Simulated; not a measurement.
# BCl₃H₅NSi (SMILES [SiH3][NH2+][B-](Cl)(Cl)Cl): what the fields show

```xyz
11

B    -1.1070   -1.5507   -0.6029
Cl   -0.8258   -2.8911   -1.8361
Cl   -1.5176   -2.1875    1.0643
Cl   -2.2645   -0.2665   -1.1963
N     0.3253   -0.8240   -0.4440
Si    1.7584   -1.9805   -0.2776
H     2.7375   -1.2017    0.5334
H     2.2901   -2.2024   -1.6425
H     1.3138   -3.1957    0.4336
H     0.4423   -0.2181   -1.2632
H     0.2505   -0.1966    0.3633
```

Geometry: PBE0-D4/def2-SVP.

All numbers below come from isolated molecule in a Gaussian basis; Kohn-Sham density functional theory, functional PBE0.

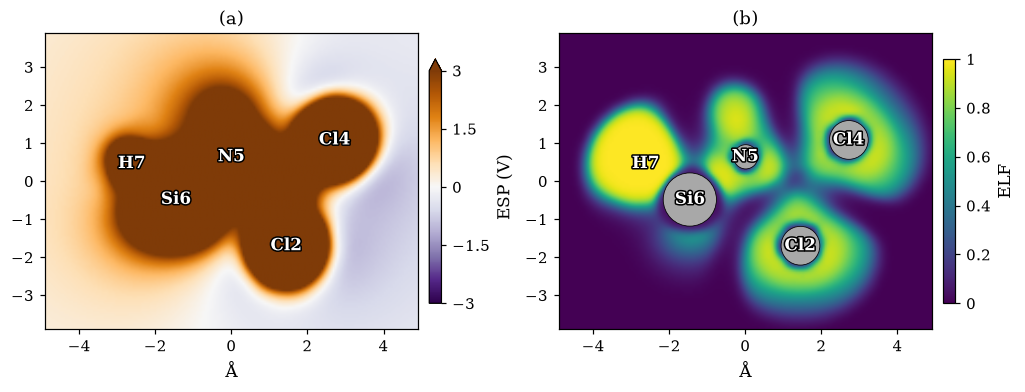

Figure 1. (a) molecular electrostatic potential; (b) ELF on the plane of atoms N5, Si6 and H7. Grey discs cover the atomic cores in the ELF map.

> Read the bonding off the picture.

- Atoms in the plane: Cl, N, Si and H.
- Si–N (1.85 Å): the ELF peaks at about 0.95 between the atoms (a shared but strongly polarised pair).
- Si–H (1.49 Å): the ELF climbs to about 1 towards the hydrogen, as it does in any bond to H.
- The ELF also peaks beside Cl2 and Cl4, away from the bonds: lone-pair regions.
- In this plane, outside the dense part of the molecule, the potential is most negative (−1.0 V) near Cl4.

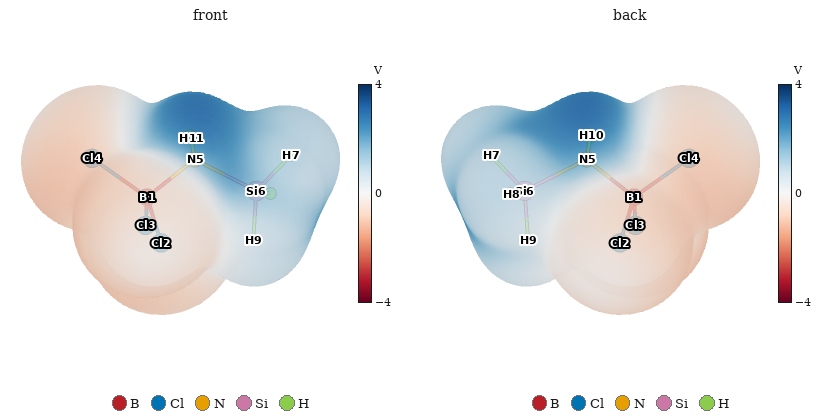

Figure 2. The molecular electrostatic potential painted on the density surface at 0.002 e/bohr³, seen from the front and from behind; the colour scale runs from red (negative) to blue (positive).

> Describe the electrostatic potential map.

The most negative region (about −1.0 V, or −23 kcal/mol for a unit charge) lies over Cl3 and Cl4, the most positive (about +3.0 V, or +69 kcal/mol for a unit charge) over H10 and H11.

> What dipole moment does the calculation give?

Its dipole moment is 5.94 D.

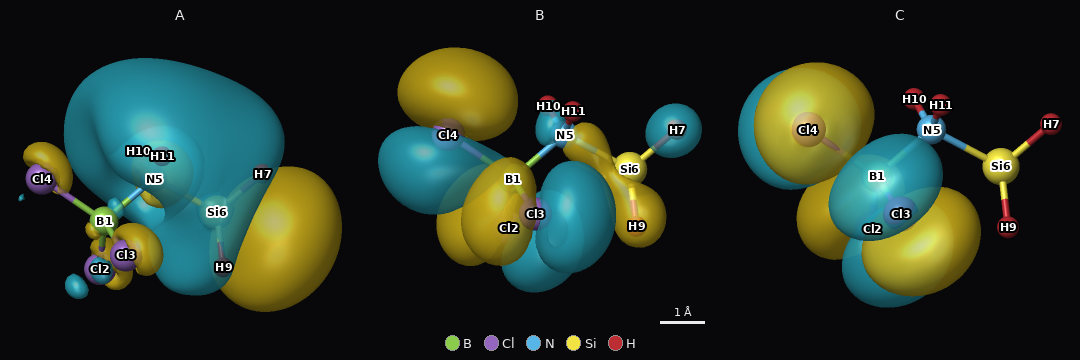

Figure 3. Three frontier orbitals at ±0.05 Å⁻³ᐟ² (yellow and cyan are the two phases), in no order.

> Order the three orbitals by energy and name them.

B is the HOMO−1 (−8.55 eV). Its weight (Hirshfeld) is mainly on Cl4 (about 50 %), Cl3 (about 25 %) and Cl2 (about 20 %); largely a combination of lone pairs on Cl4, Cl3 and Cl2. C is the HOMO (−8.16 eV). By Hirshfeld shares it lies mainly on Cl4 (about 35 %), Cl3 (about 35 %) and Cl2 (about 30 %); largely a combination of lone pairs on Cl4, Cl3 and Cl2. A is the LUMO (−0.89 eV). By Hirshfeld shares it lies mainly on Si6 (about 40 %), H10 (about 10 %), H11 (about 10 %) and N5 (about 10 %).

> What is the HOMO–LUMO gap?

7.27 eV between the orbital energies.

The run behind this (11 atoms in its input) took 8.1 s (wall time) on 2 threads of Arm Neoverse V2. Launch command: `dft run input.yaml --threads 2 --pin off --max-ram 5220MiB --events-out events.jsonl --progress --plain --runs-dir runs`. The host was shared with other jobs. The program was a development build.
